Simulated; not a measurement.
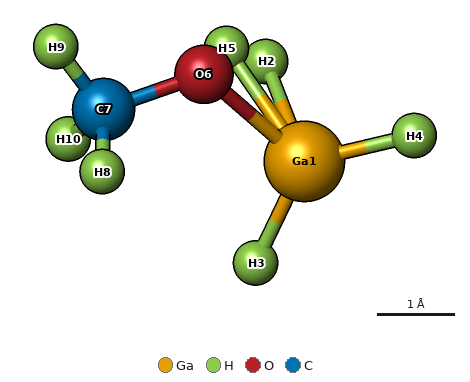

The input geometry (ball-and-stick view, seen at a tilt; atoms are numbered from 1 in the order of the input). Sticks mark near contacts. Bond lengths as drawn: C–H 1.10 to 1.11 Å, C–O 1.41 Å, Ga–H 1.55 to 1.84 Å and Ga–O 1.96 Å.

## CH7GaO: molecular dynamics (part 1 of 4)

CH7GaO, computed with RKS r2SCAN-D4/def2-SVP.

It belongs to a series of runs on one base structure; here: dynamics from the highest image of the converged band. Figures and captions count atoms from 1; the log counts them from 0 in places.

**The program's output**
```
Engine: dft, aarch64-unknown-linux-gnu
Functional definition: r2SCAN
  parameter k0 = 0.174
  parameter k1 = 0.065
  parameter a1 = 4.9479
  exchange = r2scan_x(k0 = k0, k1 = k1, a1 = a1)
  correlation = r2scan_c
1062 factors; their error is unknown
mean field evaluation 1: about -55558.1295 eV, gradient 5.2e1 eV
mean field evaluation 2: about -55533.8196 eV, gradient 1.2e2 eV
mean field evaluation 4: about -55563.4140 eV, gradient 7.6e0 eV
mean field evaluation 8: about -55563.4692 eV, gradient 1.7e-1 eV
mean field -55563.46924375 eV, -2041.9198324356 hartree, gradient 4.4e-5 eV, S^2 0.000000; 0 other end points of the search recorded, 0 dependent functions left out
the calculation of the forces begins
reference -55563.46925562 eV, -2041.9198328720 hartree; 26, 26 occupied and 69, 69 virtual orbitals, 1062 factors
md step     0: t =     0.00 fs  T =   300.0 K  F+E_penalty+E_count = -55563.50810896 eV  E_kin = 0.310224 eV  conserved = -55563.19788496 eV  (26 SCF iters)
these checks for a lower state are left out or cut short: starts, cluster_reference, orbital_swaps, neighbouring_geometries, increment
1062 factors; their error is unknown
mean field evaluation 16: about -55563.5010 eV, gradient 8.9e-1 eV
mean field -55563.46331944 eV, -2041.9196147212 hartree, gradient 2.4e-5 eV, S^2 0.000000; 0 other end points of the search recorded, 0 dependent functions left out
the calculation of the forces begins
reference -55563.46333132 eV, -2041.9196151580 hartree; 26, 26 occupied and 69, 69 virtual orbitals, 1062 factors
md step     1: t =     0.50 fs  T =   294.4 K  F+E_penalty+E_count = -55563.50223137 eV  E_kin = 0.304409 eV  conserved = -55563.19782236 eV  (30 SCF iters)
[... from here on the SCF iterations and repeated set-up lines of each step are left out, up to the last step ...]
md step     2: t =     1.00 fs  T =   278.4 K  F+E_penalty+E_count = -55563.48551263 eV  E_kin = 0.287858 eV  conserved = -55563.19765415 eV  (29 SCF iters)
md step     3: t =     1.50 fs  T =   254.5 K  F+E_penalty+E_count = -55563.46057775 eV  E_kin = 0.263156 eV  conserved = -55563.19742143 eV  (30 SCF iters)
md step     4: t =     2.00 fs  T =   226.2 K  F+E_penalty+E_count = -55563.43107169 eV  E_kin = 0.233891 eV  conserved = -55563.19718063 eV  (30 SCF iters)
md step     5: t =     2.50 fs  T =   197.1 K  F+E_penalty+E_count = -55563.40077833 eV  E_kin = 0.203794 eV  conserved = -55563.19698471 eV  (31 SCF iters)
md step     6: t =     3.00 fs  T =   170.1 K  F+E_penalty+E_count = -55563.37280220 eV  E_kin = 0.175939 eV  conserved = -55563.19686334 eV  (31 SCF iters)
md step     7: t =     3.50 fs  T =   147.3 K  F+E_penalty+E_count = -55563.34909918 eV  E_kin = 0.152283 eV  conserved = -55563.19681653 eV  (32 SCF iters)
md step     8: t =     4.00 fs  T =   129.2 K  F+E_penalty+E_count = -55563.33045733 eV  E_kin = 0.133635 eV  conserved = -55563.19682249 eV  (31 SCF iters)
md step     9: t =     4.50 fs  T =   116.0 K  F+E_penalty+E_count = -55563.31681957 eV  E_kin = 0.119968 eV  conserved = -55563.19685176 eV  (32 SCF iters)
md step    10: t =     5.00 fs  T =   107.2 K  F+E_penalty+E_count = -55563.30773006 eV  E_kin = 0.110848 eV  conserved = -55563.19688166 eV  (31 SCF iters)
md step    11: t =     5.50 fs  T =   102.3 K  F+E_penalty+E_count = -55563.30269998 eV  E_kin = 0.105799 eV  conserved = -55563.19690082 eV  (32 SCF iters)
md step    12: t =     6.00 fs  T =   101.0 K  F+E_penalty+E_count = -55563.30139664 eV  E_kin = 0.104487 eV  conserved = -55563.19690948 eV  (32 SCF iters)
md step    13: t =     6.50 fs  T =   103.2 K  F+E_penalty+E_count = -55563.30364909 eV  E_kin = 0.106733 eV  conserved = -55563.19691604 eV  (32 SCF iters)
md step    14: t =     7.00 fs  T =   108.7 K  F+E_penalty+E_count = -55563.30932171 eV  E_kin = 0.112390 eV  conserved = -55563.19693199 eV  (32 SCF iters)
md step    15: t =     7.50 fs  T =   117.2 K  F+E_penalty+E_count = -55563.31813028 eV  E_kin = 0.121161 eV  conserved = -55563.19696889 eV  (31 SCF iters)
md step    16: t =     8.00 fs  T =   128.1 K  F+E_penalty+E_count = -55563.32946667 eV  E_kin = 0.132434 eV  conserved = -55563.19703282 eV  (28 SCF iters)
md step    17: t =     8.50 fs  T =   140.4 K  F+E_penalty+E_count = -55563.34230121 eV  E_kin = 0.145178 eV  conserved = -55563.19712290 eV  (29 SCF iters)
md step    18: t =     9.00 fs  T =   152.8 K  F+E_penalty+E_count = -55563.35520384 eV  E_kin = 0.157975 eV  conserved = -55563.19722839 eV  (29 SCF iters)
md step    19: t =     9.50 fs  T =   163.6 K  F+E_penalty+E_count = -55563.36651265 eV  E_kin = 0.169182 eV  conserved = -55563.19733042 eV  (29 SCF iters)
md step    20: t =    10.00 fs  T =   171.4 K  F+E_penalty+E_count = -55563.37463358 eV  E_kin = 0.177229 eV  conserved = -55563.19740452 eV  (29 SCF iters)
md step    21: t =    10.50 fs  T =   175.0 K  F+E_penalty+E_count = -55563.37841895 eV  E_kin = 0.180991 eV  conserved = -55563.19742776 eV  (29 SCF iters)
md step    22: t =    11.00 fs  T =   174.2 K  F+E_penalty+E_count = -55563.37751970 eV  E_kin = 0.180133 eV  conserved = -55563.19738650 eV  (29 SCF iters)
md step    23: t =    11.50 fs  T =   169.5 K  F+E_penalty+E_count = -55563.37258258 eV  E_kin = 0.175297 eV  conserved = -55563.19728587 eV  (29 SCF iters)
md step    24: t =    12.00 fs  T =   162.5 K  F+E_penalty+E_count = -55563.36516661 eV  E_kin = 0.168015 eV  conserved = -55563.19715147 eV  (29 SCF iters)
md step    25: t =    12.50 fs  T =   155.0 K  F+E_penalty+E_count = -55563.35734376 eV  E_kin = 0.160320 eV  conserved = -55563.19702329 eV  (29 SCF iters)
md step    26: t =    13.00 fs  T =   149.1 K  F+E_penalty+E_count = -55563.35108137 eV  E_kin = 0.154139 eV  conserved = -55563.19694229 eV  (29 SCF iters)
md step    27: t =    13.50 fs  T =   145.7 K  F+E_penalty+E_count = -55563.34762400 eV  E_kin = 0.150692 eV  conserved = -55563.19693234 eV  (29 SCF iters)
md step    28: t =    14.00 fs  T =   145.2 K  F+E_penalty+E_count = -55563.34713088 eV  E_kin = 0.150140 eV  conserved = -55563.19699070 eV  (30 SCF iters)
md step    29: t =    14.50 fs  T =   146.6 K  F+E_penalty+E_count = -55563.34871423 eV  E_kin = 0.151624 eV  conserved = -55563.19709000 eV  (29 SCF iters)
md step    30: t =    15.00 fs  T =   148.6 K  F+E_penalty+E_count = -55563.35084530 eV  E_kin = 0.153652 eV  conserved = -55563.19719323 eV  (29 SCF iters)
md step    31: t =    15.50 fs  T =   149.6 K  F+E_penalty+E_count = -55563.35193185 eV  E_kin = 0.154667 eV  conserved = -55563.19726470 eV  (29 SCF iters)
md step    32: t =    16.00 fs  T =   148.5 K  F+E_penalty+E_count = -55563.35085636 eV  E_kin = 0.153572 eV  conserved = -55563.19728408 eV  (29 SCF iters)
md step    33: t =    16.50 fs  T =   145.1 K  F+E_penalty+E_count = -55563.34730393 eV  E_kin = 0.150056 eV  conserved = -55563.19724769 eV  (29 SCF iters)
md step    34: t =    17.00 fs  T =   139.9 K  F+E_penalty+E_count = -55563.34183410 eV  E_kin = 0.144669 eV  conserved = -55563.19716550 eV  (30 SCF iters)
md step    35: t =    17.50 fs  T =   134.1 K  F+E_penalty+E_count = -55563.33572941 eV  E_kin = 0.138672 eV  conserved = -55563.19705730 eV  (30 SCF iters)
md step    36: t =    18.00 fs  T =   129.3 K  F+E_penalty+E_count = -55563.33069004 eV  E_kin = 0.133744 eV  conserved = -55563.19694566 eV  (28 SCF iters)
md step    37: t =    18.50 fs  T =   127.3 K  F+E_penalty+E_count = -55563.32846470 eV  E_kin = 0.131610 eV  conserved = -55563.19685461 eV  (29 SCF iters)
md step    38: t =    19.00 fs  T =   129.3 K  F+E_penalty+E_count = -55563.33048273 eV  E_kin = 0.133681 eV  conserved = -55563.19680206 eV  (30 SCF iters)
md step    39: t =    19.50 fs  T =   136.1 K  F+E_penalty+E_count = -55563.33756712 eV  E_kin = 0.140769 eV  conserved = -55563.19679771 eV  (30 SCF iters)
md step    40: t =    20.00 fs  T =   147.9 K  F+E_penalty+E_count = -55563.34977839 eV  E_kin = 0.152937 eV  conserved = -55563.19684167 eV  (30 SCF iters)
md step    41: t =    20.50 fs  T =   163.9 K  F+E_penalty+E_count = -55563.36642006 eV  E_kin = 0.169497 eV  conserved = -55563.19692319 eV  (30 SCF iters)
md step    42: t =    21.00 fs  T =   182.9 K  F+E_penalty+E_count = -55563.38620416 eV  E_kin = 0.189179 eV  conserved = -55563.19702514 eV  (30 SCF iters)
md step    43: t =    21.50 fs  T =   203.5 K  F+E_penalty+E_count = -55563.40751874 eV  E_kin = 0.210389 eV  conserved = -55563.19712990 eV  (30 SCF iters)
md step    44: t =    22.00 fs  T =   223.9 K  F+E_penalty+E_count = -55563.42870554 eV  E_kin = 0.231480 eV  conserved = -55563.19722553 eV  (30 SCF iters)
md step    45: t =    22.50 fs  T =   242.7 K  F+E_penalty+E_count = -55563.44825406 eV  E_kin = 0.250946 eV  conserved = -55563.19730855 eV  (28 SCF iters)
md step    46: t =    23.00 fs  T =   258.7 K  F+E_penalty+E_count = -55563.46486934 eV  E_kin = 0.267488 eV  conserved = -55563.19738146 eV  (29 SCF iters)
md step    47: t =    23.50 fs  T =   270.7 K  F+E_penalty+E_count = -55563.47742853 eV  E_kin = 0.279968 eV  conserved = -55563.19746072 eV  (29 SCF iters)
md step    48: t =    24.00 fs  T =   277.8 K  F+E_penalty+E_count = -55563.48480756 eV  E_kin = 0.287251 eV  conserved = -55563.19755661 eV  (29 SCF iters)
md step    49: t =    24.50 fs  T =   278.7 K  F+E_penalty+E_count = -55563.48583174 eV  E_kin = 0.288199 eV  conserved = -55563.19763264 eV  (28 SCF iters)
md step    50: t =    25.00 fs  T =   272.9 K  F+E_penalty+E_count = -55563.47979957 eV  E_kin = 0.282179 eV  conserved = -55563.19762060 eV  (29 SCF iters)
md step    51: t =    25.50 fs  T =   261.1 K  F+E_penalty+E_count = -55563.46744968 eV  E_kin = 0.269989 eV  conserved = -55563.19746110 eV  (28 SCF iters)
md step    52: t =    26.00 fs  T =   246.2 K  F+E_penalty+E_count = -55563.45176824 eV  E_kin = 0.254616 eV  conserved = -55563.19715205 eV  (28 SCF iters)
md step    53: t =    26.50 fs  T =   233.1 K  F+E_penalty+E_count = -55563.43788601 eV  E_kin = 0.241093 eV  conserved = -55563.19679292 eV  (29 SCF iters)
md step    54: t =    27.00 fs  T =   227.2 K  F+E_penalty+E_count = -55563.43148841 eV  E_kin = 0.234930 eV  conserved = -55563.19655799 eV  (28 SCF iters)
md step    55: t =    27.50 fs  T =   231.7 K  F+E_penalty+E_count = -55563.43621841 eV  E_kin = 0.239644 eV  conserved = -55563.19657474 eV  (28 SCF iters)
md step    56: t =    28.00 fs  T =   246.6 K  F+E_penalty+E_count = -55563.45184642 eV  E_kin = 0.255035 eV  conserved = -55563.19681163 eV  (27 SCF iters)
md step    57: t =    28.50 fs  T =   268.5 K  F+E_penalty+E_count = -55563.47476866 eV  E_kin = 0.277666 eV  conserved = -55563.19710225 eV  (30 SCF iters)
md step    58: t =    29.00 fs  T =   293.2 K  F+E_penalty+E_count = -55563.50043785 eV  E_kin = 0.303147 eV  conserved = -55563.19729059 eV  (29 SCF iters)
md step    59: t =    29.50 fs  T =   317.6 K  F+E_penalty+E_count = -55563.52575188 eV  E_kin = 0.328431 eV  conserved = -55563.19732102 eV  (29 SCF iters)
md step    60: t =    30.00 fs  T =   341.1 K  F+E_penalty+E_count = -55563.54997896 eV  E_kin = 0.352741 eV  conserved = -55563.19723815 eV  (29 SCF iters)
md step    61: t =    30.50 fs  T =   364.6 K  F+E_penalty+E_count = -55563.57419055 eV  E_kin = 0.377067 eV  conserved = -55563.19712400 eV  (29 SCF iters)
md step    62: t =    31.00 fs  T =   389.7 K  F+E_penalty+E_count = -55563.60005076 eV  E_kin = 0.403008 eV  conserved = -55563.19704298 eV  (29 SCF iters)
md step    63: t =    31.50 fs  T =   417.6 K  F+E_penalty+E_count = -55563.62882115 eV  E_kin = 0.431801 eV  conserved = -55563.19702013 eV  (29 SCF iters)
md step    64: t =    32.00 fs  T =   448.5 K  F+E_penalty+E_count = -55563.66088321 eV  E_kin = 0.463812 eV  conserved = -55563.19707090 eV  (28 SCF iters)
md step    65: t =    32.50 fs  T =   481.8 K  F+E_penalty+E_count = -55563.69545607 eV  E_kin = 0.498240 eV  conserved = -55563.19721656 eV  (29 SCF iters)
md step    66: t =    33.00 fs  T =   515.2 K  F+E_penalty+E_count = -55563.73028209 eV  E_kin = 0.532797 eV  conserved = -55563.19748550 eV  (29 SCF iters)
md step    67: t =    33.50 fs  T =   544.9 K  F+E_penalty+E_count = -55563.76132628 eV  E_kin = 0.563465 eV  conserved = -55563.19786177 eV  (29 SCF iters)
md step    68: t =    34.00 fs  T =   565.8 K  F+E_penalty+E_count = -55563.78323350 eV  E_kin = 0.585032 eV  conserved = -55563.19820158 eV  (29 SCF iters)
md step    69: t =    34.50 fs  T =   573.8 K  F+E_penalty+E_count = -55563.79159032 eV  E_kin = 0.593333 eV  conserved = -55563.19825715 eV  (28 SCF iters)
md step    70: t =    35.00 fs  T =   569.4 K  F+E_penalty+E_count = -55563.78664929 eV  E_kin = 0.588832 eV  conserved = -55563.19781689 eV  (28 SCF iters)
md step    71: t =    35.50 fs  T =   560.0 K  F+E_penalty+E_count = -55563.77605742 eV  E_kin = 0.579034 eV  conserved = -55563.19702315 eV  (28 SCF iters)
md step    72: t =    36.00 fs  T =   556.7 K  F+E_penalty+E_count = -55563.77217304 eV  E_kin = 0.575692 eV  conserved = -55563.19648138 eV  (29 SCF iters)
md step    73: t =    36.50 fs  T =   567.1 K  F+E_penalty+E_count = -55563.78311804 eV  E_kin = 0.586419 eV  conserved = -55563.19669881 eV  (28 SCF iters)
md step    74: t =    37.00 fs  T =   588.1 K  F+E_penalty+E_count = -55563.80563177 eV  E_kin = 0.608177 eV  conserved = -55563.19745488 eV  (28 SCF iters)
md step    75: t =    37.50 fs  T =   609.4 K  F+E_penalty+E_count = -55563.82825689 eV  E_kin = 0.630196 eV  conserved = -55563.19806130 eV  (27 SCF iters)
md step    76: t =    38.00 fs  T =   622.0 K  F+E_penalty+E_count = -55563.84133066 eV  E_kin = 0.643221 eV  conserved = -55563.19810954 eV  (30 SCF iters)
md step    77: t =    38.50 fs  T =   624.4 K  F+E_penalty+E_count = -55563.84340425 eV  E_kin = 0.645713 eV  conserved = -55563.19769129 eV  (30 SCF iters)
md step    78: t =    39.00 fs  T =   622.0 K  F+E_penalty+E_count = -55563.84033843 eV  E_kin = 0.643212 eV  conserved = -55563.19712625 eV  (30 SCF iters)
md step    79: t =    39.50 fs  T =   622.7 K  F+E_penalty+E_count = -55563.84060782 eV  E_kin = 0.643916 eV  conserved = -55563.19669224 eV  (29 SCF iters)
md step    80: t =    40.00 fs  T =   632.8 K  F+E_penalty+E_count = -55563.85092471 eV  E_kin = 0.654394 eV  conserved = -55563.19653077 eV  (28 SCF iters)
md step    81: t =    40.50 fs  T =   654.8 K  F+E_penalty+E_count = -55563.87381168 eV  E_kin = 0.677124 eV  conserved = -55563.19668818 eV  (28 SCF iters)
md step    82: t =    41.00 fs  T =   686.2 K  F+E_penalty+E_count = -55563.90673536 eV  E_kin = 0.709572 eV  conserved = -55563.19716314 eV  (28 SCF iters)
md step    83: t =    41.50 fs  T =   719.9 K  F+E_penalty+E_count = -55563.94227577 eV  E_kin = 0.744426 eV  conserved = -55563.19784957 eV  (28 SCF iters)
md step    84: t =    42.00 fs  T =   746.2 K  F+E_penalty+E_count = -55563.97006145 eV  E_kin = 0.771603 eV  conserved = -55563.19845806 eV  (28 SCF iters)
md step    85: t =    42.50 fs  T =   757.0 K  F+E_penalty+E_count = -55563.98141091 eV  E_kin = 0.782837 eV  conserved = -55563.19857348 eV  (28 SCF iters)
md step    86: t =    43.00 fs  T =   752.0 K  F+E_penalty+E_count = -55563.97554773 eV  E_kin = 0.777601 eV  conserved = -55563.19794678 eV  (28 SCF iters)
md step    87: t =    43.50 fs  T =   740.6 K  F+E_penalty+E_count = -55563.96275675 eV  E_kin = 0.765824 eV  conserved = -55563.19693277 eV  (29 SCF iters)
md step    88: t =    44.00 fs  T =   736.9 K  F+E_penalty+E_count = -55563.95844280 eV  E_kin = 0.761997 eV  conserved = -55563.19644562 eV  (28 SCF iters)
md step    89: t =    44.50 fs  T =   747.4 K  F+E_penalty+E_count = -55563.96986660 eV  E_kin = 0.772903 eV  conserved = -55563.19696359 eV  (29 SCF iters)
md step    90: t =    45.00 fs  T =   765.4 K  F+E_penalty+E_count = -55563.98936856 eV  E_kin = 0.791443 eV  conserved = -55563.19792552 eV  (28 SCF iters)
md step    91: t =    45.50 fs  T =   777.3 K  F+E_penalty+E_count = -55564.00226387 eV  E_kin = 0.803783 eV  conserved = -55563.19848045 eV  (28 SCF iters)
md step    92: t =    46.00 fs  T =   774.6 K  F+E_penalty+E_count = -55563.99936495 eV  E_kin = 0.801006 eV  conserved = -55563.19835896 eV  (28 SCF iters, 3 dispersion substeps)
md step    93: t =    46.50 fs  T =   758.0 K  F+E_penalty+E_count = -55563.98167702 eV  E_kin = 0.783852 eV  conserved = -55563.19782486 eV  (29 SCF iters, 3 dispersion substeps)
md step    94: t =    47.00 fs  T =   734.6 K  F+E_penalty+E_count = -55563.95691733 eV  E_kin = 0.759667 eV  conserved = -55563.19725021 eV  (28 SCF iters, 3 dispersion substeps)
md step    95: t =    47.50 fs  T =   712.7 K  F+E_penalty+E_count = -55563.93381887 eV  E_kin = 0.736943 eV  conserved = -55563.19687553 eV  (29 SCF iters, 3 dispersion substeps)
md step    96: t =    48.00 fs  T =   697.6 K  F+E_penalty+E_count = -55563.91817720 eV  E_kin = 0.721379 eV  conserved = -55563.19679823 eV  (30 SCF iters, 3 dispersion substeps)
md step    97: t =    48.50 fs  T =   690.6 K  F+E_penalty+E_count = -55563.91115741 eV  E_kin = 0.714120 eV  conserved = -55563.19703761 eV  (29 SCF iters)
md step    98: t =    49.00 fs  T =   688.0 K  F+E_penalty+E_count = -55563.90898325 eV  E_kin = 0.711449 eV  conserved = -55563.19753411 eV  (30 SCF iters)
md step    99: t =    49.50 fs  T =   682.8 K  F+E_penalty+E_count = -55563.90409155 eV  E_kin = 0.706022 eV  conserved = -55563.19806970 eV  (29 SCF iters)
md step   100: t =    50.00 fs  T =   667.7 K  F+E_penalty+E_count = -55563.88875107 eV  E_kin = 0.690491 eV  conserved = -55563.19825995 eV  (29 SCF iters)
md step   101: t =    50.50 fs  T =   641.4 K  F+E_penalty+E_count = -55563.86099112 eV  E_kin = 0.663230 eV  conserved = -55563.19776121 eV  (29 SCF iters)
md step   102: t =    51.00 fs  T =   611.7 K  F+E_penalty+E_count = -55563.82932129 eV  E_kin = 0.632598 eV  conserved = -55563.19672333 eV  (28 SCF iters)
md step   103: t =    51.50 fs  T =   593.5 K  F+E_penalty+E_count = -55563.80972849 eV  E_kin = 0.613741 eV  conserved = -55563.19598719 eV  (29 SCF iters)
md step   104: t =    52.00 fs  T =   596.5 K  F+E_penalty+E_count = -55563.81316976 eV  E_kin = 0.616872 eV  conserved = -55563.19629804 eV  (29 SCF iters)
md step   105: t =    52.50 fs  T =   616.7 K  F+E_penalty+E_count = -55563.83503640 eV  E_kin = 0.637690 eV  conserved = -55563.19734673 eV  (29 SCF iters)
md step   106: t =    53.00 fs  T =   639.6 K  F+E_penalty+E_count = -55563.85954020 eV  E_kin = 0.661369 eV  conserved = -55563.19817152 eV  (30 SCF iters)
md step   107: t =    53.50 fs  T =   653.1 K  F+E_penalty+E_count = -55563.87357621 eV  E_kin = 0.675313 eV  conserved = -55563.19826279 eV  (29 SCF iters)
md step   108: t =    54.00 fs  T =   654.7 K  F+E_penalty+E_count = -55563.87483760 eV  E_kin = 0.677046 eV  conserved = -55563.19779198 eV  (30 SCF iters)
md step   109: t =    54.50 fs  T =   650.6 K  F+E_penalty+E_count = -55563.86991261 eV  E_kin = 0.672733 eV  conserved = -55563.19717933 eV  (29 SCF iters)
md step   110: t =    55.00 fs  T =   649.2 K  F+E_penalty+E_count = -55563.86806399 eV  E_kin = 0.671314 eV  conserved = -55563.19674969 eV  (29 SCF iters)
md step   111: t =    55.50 fs  T =   657.0 K  F+E_penalty+E_count = -55563.87600224 eV  E_kin = 0.679346 eV  conserved = -55563.19665597 eV  (28 SCF iters)
md step   112: t =    56.00 fs  T =   675.2 K  F+E_penalty+E_count = -55563.89518408 eV  E_kin = 0.698241 eV  conserved = -55563.19694300 eV  (29 SCF iters)
md step   113: t =    56.50 fs  T =   699.6 K  F+E_penalty+E_count = -55563.92102868 eV  E_kin = 0.723462 eV  conserved = -55563.19756690 eV  (29 SCF iters)
```

Run time: the r2SCAN-D4/def2-SVP dynamics run behind this (10 atoms in its input) took 7.5 min of wall time on 2 threads of Arm Neoverse V2, with a peak memory of 0.15 GiB. The command was `dft run input.yaml --threads 2 --pin off --max-ram 3072MiB --backend cpu --events-out ev --progress --plain --runs-dir out`. The host was shared, so the time is rough. The program was a development build.
